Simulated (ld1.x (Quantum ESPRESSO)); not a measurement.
**W: generating and testing a PAW potential**

Task: generate the file, and judge it by its errors in other configurations, its logarithmic derivatives, its ghosts and its cutoff.

The numbers are computed with ld1.x (Quantum ESPRESSO) 7.5 (LDA (PZ), scalar-relativistic, spin-unpolarised reference atom).

### Step 1. The atom and the settings

The settings as typed:

```
element                 : tungsten (W, Z = 74)
type                    : PAW
frozen core             : [Kr] 4d10
valence charge          : 28
reference configuration : 4f14 5s2 5p6 5d4 6s1 6p0 (charge +1)
partial waves           : 5s (bound): rcut 1.40, rcutus 1.80 bohr; 6s (bound): rcut 1.40, rcutus 1.80 bohr; 5p (bound): rcut 1.70, rcutus 2.05 bohr; 6p (bound, empty): rcut 1.70, rcutus 2.05 bohr; 5d (bound): rcut 1.15, rcutus 1.55 bohr; 5d channel at 1.4 Ry: rcut 1.15, rcutus 1.55 bohr; 4f (bound): rcut 1.00, rcutus 1.10 bohr; 4f channel at -1.35 Ry: rcut 1.00, rcutus 1.10 bohr
local potential         : all-electron potential smoothed inside 0.90 bohr (lloc = -2)
core correction         : Bessel-smoothed model core inside 0.55 bohr
augmentation charge     : PSQ, inside the norm-conserving radii
```

An earlier all-electron run gives the scale for the radii.

All-electron outer shells of the reference configuration (LDA (PZ), scalar-relativistic, ld1.x):

```
shell  level (eV)  outermost node (bohr)  outermost maximum (bohr)
   4p     -430.54                   0.24                      0.44
   4d     -245.83                   0.22                      0.45
   5s      -86.87                   0.53                      0.96
   5p      -50.96                   0.57                      1.09
   4f      -41.03                      –                      0.43
   6s      -12.49                   1.28                      2.54
   5d      -12.00                   0.63                      1.49
   6p       -7.00                   1.52                      3.31
```

### Step 2. Generation

The input, W.in:

```
 &input
   title='W', zed=74., rel=1, dft='PZ', iswitch=3,
   config='[Xe] 4f14 5d4 6s1 6p0',
   nld=4, rlderiv=2.25, eminld=-8.0, emaxld=5.0, deld=0.04
 /
 &inputp
   pseudotype=3, lpaw=.true., tm=.true., lloc=-2, rcloc=0.90,
   nlcc=.true., new_core_ps=.true., rcore=0.55,
   which_augfun='PSQ', rmatch_augfun_nc=.true.,
   file_pseudopw='W.UPF', file_wfcaegen='ae.wfc', file_wfcncgen='nc.wfc', file_beta='beta', file_chi='chi', file_wfcusgen='us.wfc'
 /
8
5S  1  0   2.00   0.00  1.40  1.80  0.0
6S  2  0   1.00   0.00  1.40  1.80  0.0
5P  2  1   6.00   0.00  1.70  2.05  0.0
6P  3  1   0.00   0.00  1.70  2.05  0.0
5D  3  2   4.00   0.00  1.15  1.55  0.0
5D  3  2   0.00   1.40  1.15  1.55  0.0
4F  4  3  14.00   0.00  1.00  1.10  0.0
4F  4  3   0.00  -1.35  1.00  1.10  0.0
 &test
   configts(1)='4f14 5s2 5p6 5d4 6s1 6p0'
 /
```

Started as:

```
$ ld1.x < W.in > W.out
```

What the program wrote to W.out (without the banner and most projector matrices):

```text
     Program LD1 v.7.5
     --------------------------- All-electron run ----------------------------

     W
     scalar relativistic calculation

     atomic number is 74.00
     dft =PZ   lsd =0 sic =0 latt =0  beta=0.20 tr2=1.0E-14
     Exchange-correlation= PZ
                           (   1   1   0   0   0   0   0)
     mesh =1273 r(mesh) =  99.08072 a.u. xmin = -7.00 dx = 0.01250
     1 Ry =  13.60569312 eV, c = 137.03599908

     n l     nl                  e(Ry)          e(Ha)          e(eV)
     1 0     1S 1( 2.00)     -5104.2857     -2552.1428    -69447.3444
     2 0     2S 1( 2.00)      -881.5358      -440.7679    -11993.9062
     2 1     2P 1( 6.00)      -771.2811      -385.6405    -10493.8136
     3 0     3S 1( 2.00)      -203.4152      -101.7076     -2767.6054
     3 1     3P 1( 6.00)      -170.7713       -85.3857     -2323.4621
     4 0     4S 1( 2.00)       -42.3563       -21.1782      -576.2874
     4 1     4P 1( 6.00)       -31.6442       -15.8221      -430.5416
     3 2     3D 1(10.00)      -133.1670       -66.5835     -1811.8298
     5 0     5S 1( 2.00)        -6.3845        -3.1922       -86.8650
     5 1     5P 1( 6.00)        -3.7458        -1.8729       -50.9636
     4 2     4D 1(10.00)       -18.0682        -9.0341      -245.8310
     4 3     4F 1(14.00)        -3.0160        -1.5080       -41.0350
     5 2     5D 1( 4.00)        -0.8818        -0.4409       -11.9972
     6 0     6S 1( 1.00)        -0.9177        -0.4589       -12.4865
     6 1     6P 1( 0.00)        -0.5144        -0.2572        -6.9981

     final scf error:  9.0E-15 reached in  26 iterations

     Etot =  -32265.530750 Ry,  -16132.765375 Ha, -438994.909832 eV

     Ekin =   35549.884381 Ry,   17774.942191 Ha,  483680.817449 eV
     Encl =  -79760.148067 Ry,  -39880.074034 Ha,-1085192.098046 eV
     Eh   =   12570.912375 Ry,    6285.456187 Ha,  171035.976046 eV
     Exc  =    -626.179439 Ry,    -313.089719 Ha,   -8519.605281 eV

     normalization and overlap integrals

     s(1S/1S) =  1.000000  <r> =   0.0184  <r2> =    0.0005  r(max) =   0.0115
     s(2S/2S) =  1.000000  <r> =   0.0776  <r2> =    0.0071  r(max) =   0.0661
     s(2P/2P) =  1.000000  <r> =   0.0695  <r2> =    0.0059  r(max) =   0.0541
     s(3S/3S) =  1.000000  <r> =   0.2012  <r2> =    0.0463  r(max) =   0.1865
     s(3P/3P) =  1.000000  <r> =   0.2014  <r2> =    0.0470  r(max) =   0.1842
     s(4S/4S) =  1.000000  <r> =   0.4498  <r2> =    0.2284  r(max) =   0.4204
     s(4P/4P) =  1.000000  <r> =   0.4783  <r2> =    0.2603  r(max) =   0.4419
     s(3D/3D) =  1.000000  <r> =   0.1824  <r2> =    0.0390  r(max) =   0.1490
     s(5S/5S) =  1.000000  <r> =   1.0664  <r2> =    1.2786  r(max) =   0.9593
     s(5P/5P) =  1.000000  <r> =   1.2488  <r2> =    1.7701  r(max) =   1.0870
     s(4D/4D) =  1.000000  <r> =   0.5116  <r2> =    0.3034  r(max) =   0.4531
     s(4F/4F) =  1.000000  <r> =   0.6077  <r2> =    0.4644  r(max) =   0.4257
     s(5D/5D) =  1.000000  <r> =   1.9653  <r2> =    4.6100  r(max) =   1.4858
     s(6S/6S) =  1.000000  <r> =   2.9403  <r2> =    9.7420  r(max) =   2.5432
     s(6P/6P) =  1.000000  <r> =   3.8541  <r2> =   16.8068  r(max) =   3.3066

     ------------------------ End of All-electron run ------------------------

     --------------------- Generating PAW atomic setup --------------------

      Generating local potential from pseudized AE potential:
      Matching radius rcloc =   0.9000
      Enforcing V''(0)=0 (lloc=-2)

      Local pseudo, rcloc= 0.901 Estimated cut-off energy=    38.68 Ry

      Computing core charge for nlcc:

       r > 0.55 : true rho core
      Core charge pseudized with two Bessel functions
      Integrated core pseudo-charge :  26.51
      Wfc-us  5S rcutus= 1.815  Estimated cut-off energy=    17.06 Ry
      Wfc-us  6S rcutus= 1.815  Estimated cut-off energy=    34.66 Ry
      Wfc-us  5P rcutus= 2.056  Estimated cut-off energy=    20.39 Ry
      Wfc-us  6P rcutus= 2.056  Estimated cut-off energy=    38.07 Ry
      Wfc-us  5D rcutus= 1.562  Estimated cut-off energy=    45.67 Ry
      Wfc-us  5D rcutus= 1.562  Estimated cut-off energy=    51.36 Ry
      Wfc-us  4F rcutus= 1.101  Estimated cut-off energy=   133.14 Ry
      Wfc-us  4F rcutus= 1.101  Estimated cut-off energy=   196.38 Ry

     Required augmentation: PSQ   radius:    2.050000

     Q pseudized with Bessel functions
     Expected ecutrho=     604.3092 due to l1=  3   l2=  3

     Estimated PAW energy =-1289.709616 Ryd

     The PAW screened D coefficients
    18.45956    12.47547     0.00000     0.00000     0.00000     0.00000
     0.00000     0.00000
    12.47547     7.75148     0.00000     0.00000     0.00000     0.00000
     0.00000     0.00000
     0.00000     0.00000     1.90687     3.33200     0.00000     0.00000
     0.00000     0.00000
     0.00000     0.00000     3.33200     2.66927     0.00000     0.00000
     0.00000     0.00000
     0.00000     0.00000     0.00000     0.00000     0.96435     0.93995
     0.00000     0.00000
     0.00000     0.00000     0.00000     0.00000     0.93995     0.93372
     0.00000     0.00000
     0.00000     0.00000     0.00000     0.00000     0.00000     0.00000
    -5.14249    -2.82546
     0.00000     0.00000     0.00000     0.00000     0.00000     0.00000
    -2.82546    -1.90534

     The PAW descreened D coefficients (US)
   -13.08883     0.94007     0.00000     0.00000     0.00000     0.00000
     0.00000     0.00000
     0.94007    -1.19891     0.00000     0.00000     0.00000     0.00000
     0.00000     0.00000
     0.00000     0.00000     3.25251     0.17249     0.00000     0.00000
     0.00000     0.00000
     0.00000     0.00000     0.17249    -3.46293     0.00000     0.00000
     0.00000     0.00000
     0.00000     0.00000     0.00000     0.00000     0.50882     0.46312
     0.00000     0.00000
     0.00000     0.00000     0.00000     0.00000     0.46312     0.42934
     0.00000     0.00000
     0.00000     0.00000     0.00000     0.00000     0.00000     0.00000
    14.39502     8.35551
     0.00000     0.00000     0.00000     0.00000     0.00000     0.00000
     8.35551     3.75167

     ------------------- End of pseudopotential generation -------------------

     [... the all-electron block is printed once more ...]


     Computing logarithmic derivative in   2.25851
     Computing logarithmic derivative in   2.25851
     Computing the partial wave expansion
     R is outside the sphere for l=    0 j= 0.00
     R is outside the sphere for l=    0 j= 0.00
     R is outside the sphere for l=    1 j= 0.00
     R is outside the sphere for l=    1 j= 0.00
     R is outside the sphere for l=    2 j= 0.00
     R is outside the sphere for l=    2 j= 0.00
     R is outside the sphere for l=    3 j= 0.00
     R is outside the sphere for l=    3 j= 0.00

     ---------------------- Testing the pseudopotential ----------------------

     W
     scalar relativistic calculation

     atomic number is 74.00   valence charge is 28.00
     dft = SLA  PZ   NOGX NOGC   lsd =0 sic =0 latt =0  beta=0.20 tr2=1.0E-14
     mesh =1273 r(mesh) =  99.08072 xmin = -7.00 dx = 0.01250

     n l     nl             e AE (Ry)        e PS (Ry)    De AE-PS (Ry)
     4 3     4F   1(14.00)       -3.01601       -3.01604        0.00003
     1 0     5S   1( 2.00)       -6.38446       -6.38449        0.00003
     2 1     5P   1( 6.00)       -3.74575       -3.74574       -0.00001
     3 2     5D   1( 4.00)       -0.88178       -0.88177       -0.00001
     2 0     6S   1( 1.00)       -0.91774       -0.91773       -0.00001
     3 1     6P   1( 0.00)       -0.51435       -0.51435        0.00000

     eps = 3.5E-15  iter = 13

     Etot =  -32265.530750 Ry,  -16132.765375 Ha, -438994.909832 eV
     Etotps = -1289.709699 Ry,    -644.854850 Ha,  -17547.394383 eV

     Ekin =    1283.584971 Ry,     641.792485 Ha,   17464.063209 eV
     Encl =   -2629.352400 Ry,   -1314.676200 Ha,  -35774.161867 eV
     Ehrt =     682.237058 Ry,     341.118529 Ha,    9282.308043 eV
     Ecxc =    -626.179327 Ry,    -313.089664 Ha,   -8519.603769 eV
     (Ecc =    -119.595107 Ry,     -59.797553 Ha,   -1627.174321 eV)

     ---------------------- End of pseudopotential test ----------------------
```

Wall time 2.3 s (1 thread, shared host). This counts the later configuration tests of the new file too.

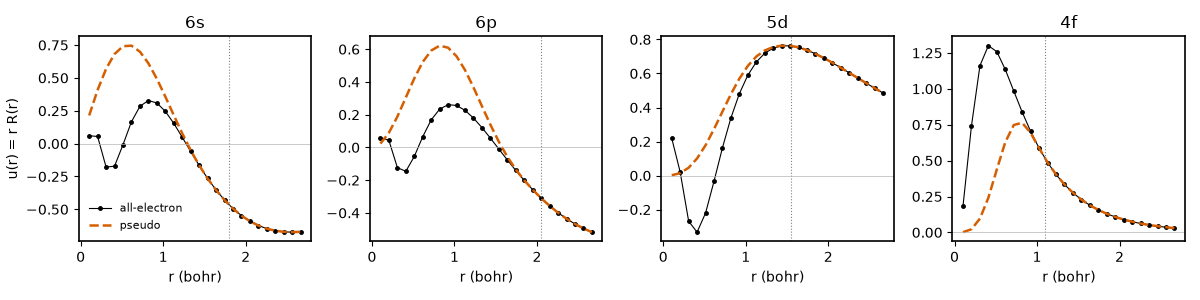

All-electron and pseudo partial waves (6s, 6p, 5d, 4f), with the matching radii dotted. The curves join 26 sampled radii, too few to resolve the innermost nodes.

(Part 1 of 2 ends here.)
